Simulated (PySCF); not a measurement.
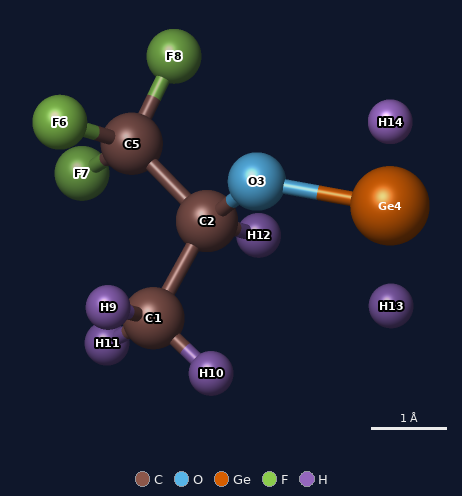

The structure (ball-and-stick view, seen at a tilt; atoms are numbered from 1 in the order of the input). Sticks mark near contacts. Bond lengths as drawn: C–C 1.52 to 1.53 Å, C–F 1.34 to 1.36 Å, C–H 1.09 to 1.10 Å, C–O 1.38 Å and Ge–O 1.83 Å.

## NMR shielding calculation, with input and output: C3H6F3GeO (charge −1)

The run: NMR shielding calculation of C3H6F3GeO, charge −1. Method and program: GIAO BP86/pcSseg-1 NMR shielding, non-relativistic, gas phase (PySCF 2.14.0).

The run did not end well. The geometry comes from this level: GFN2-xTB, coordinate held.

## What the program printed
```
coarse grid: 58872 points
cycle   1  E = -2569.3336791837  dE =  2.563e-01  |g| = 1.577e+00  |ddm| = 3.531e+00
cycle   2  E = -2567.1494707493  dE =  2.184e+00  |g| = 3.397e+00  |ddm| = 3.225e+00
cycle   3  E = -2569.1676614242  dE = -2.018e+00  |g| = 1.210e+00  |ddm| = 3.605e+00
cycle   4  E = -2569.6161597136  dE = -4.485e-01  |g| = 3.108e-01  |ddm| = 3.191e+00
cycle   5  E = -2569.3079489860  dE =  3.082e-01  |g| = 6.441e-01  |ddm| = 3.015e+00
cycle   6  E = -2569.6602894662  dE = -3.523e-01  |g| = 8.952e-02  |ddm| = 2.701e+00
cycle   7  E = -2569.5374579350  dE =  1.228e-01  |g| = 3.657e-01  |ddm| = 2.301e+00
cycle   8  E = -2569.6606818356  dE = -1.232e-01  |g| = 8.109e-02  |ddm| = 2.557e+00
cycle   9  E = -2569.6594791139  dE =  1.203e-03  |g| = 8.350e-02  |ddm| = 1.178e+00
cycle  10  E = -2569.6635347725  dE = -4.056e-03  |g| = 2.988e-02  |ddm| = 8.590e-01
cycle  11  E = -2569.6630607228  dE =  4.740e-04  |g| = 3.477e-02  |ddm| = 5.980e-01
...
cycle 183  E = -2569.6639629847  dE = -1.615e-07  |g| = 3.920e-04  |ddm| = 6.500e-04
cycle 184  E = -2569.6639630971  dE = -1.123e-07  |g| = 1.762e-04  |ddm| = 7.377e-04
cycle 185  E = -2569.6639631539  dE = -5.677e-08  |g| = 1.349e-04  |ddm| = 5.879e-04
cycle 186  E = -2569.6639631619  dE = -8.024e-09  |g| = 1.461e-04  |ddm| = 5.085e-04
cycle 187  E = -2569.6639632287  dE = -6.677e-08  |g| = 1.908e-04  |ddm| = 4.563e-04
cycle 188  E = -2569.6639632799  dE = -5.119e-08  |g| = 1.204e-04  |ddm| = 5.559e-04
cycle 189  E = -2569.6639633186  dE = -3.871e-08  |g| = 1.216e-04  |ddm| = 4.764e-04
cycle 190  E = -2569.6639633547  dE = -3.613e-08  |g| = 1.258e-04  |ddm| = 4.543e-04
```

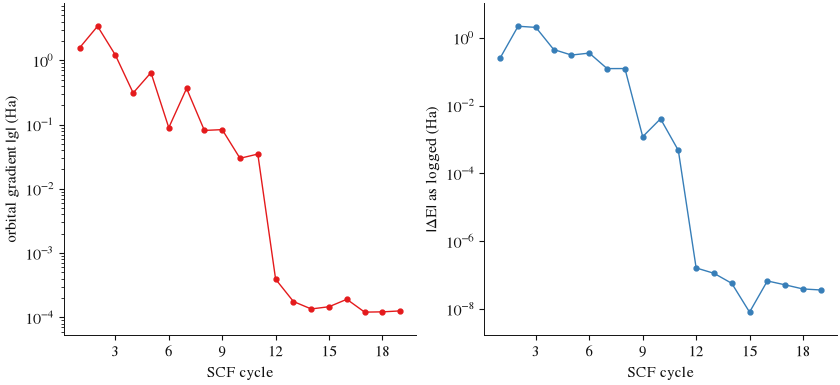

Convergence of the self-consistent field: orbital gradient |g| and size of the energy change against the SCF cycle. All cycles printed in the log are drawn one after another.

```
not converged; second-order solver
second-order solver failed: KeyError
SCF not converged, last energy = -2569.6639633547
```

This output came from the following input.

## The input
```
{"job": {"kind": "nmr", "xc": "BP86", "basis": "pcSseg-1", "every": 1, "pop": false}, "charge": -1, "multiplicity": 1}
C     -0.926043    -1.157912    -0.137504
C     -0.111715     0.133027    -0.166239
O      1.055904     0.022927     0.563494
Ge     2.646795    -0.412505    -0.234776
C     -0.928239     1.276871     0.422361
F     -1.328889     1.069741     1.690562
F     -2.071311     1.515193    -0.271044
F     -0.269991     2.445972     0.424814
H     -1.054178    -1.488459     0.892164
H     -0.357456    -1.900013    -0.692816
H     -1.896639    -1.014039    -0.608767
H      0.102564     0.391198    -1.211952
H      1.560647    -0.614711    -2.226723
H      3.600645    -0.278814     1.480214
```

The first line tells a small driver script what to run in PySCF; the rest is the geometry in Å.

Launched with:
```bash
OMP_NUM_THREADS=1 python <driver script> task.json out
```

## What the run reported

| quantity | value |
| --- | --- |
| outcome | not converged |
| total energy | −2569.663963 hartree |
| HOMO | 1.26 eV |
| LUMO | 9.33 eV |
| hardware | 1 CPU thread, shared host |
| wall time | 4.7 min |
| peak memory | 1 GiB |

## Diagnosis

The run did not converge. At least one of its steps failed, so the values that rest on that step are not results. Spin–orbit coupling is left out, which matters for the heavy atoms.

Hardware used: one thread of Intel Xeon Platinum 8581C. The machine was shared with other jobs.
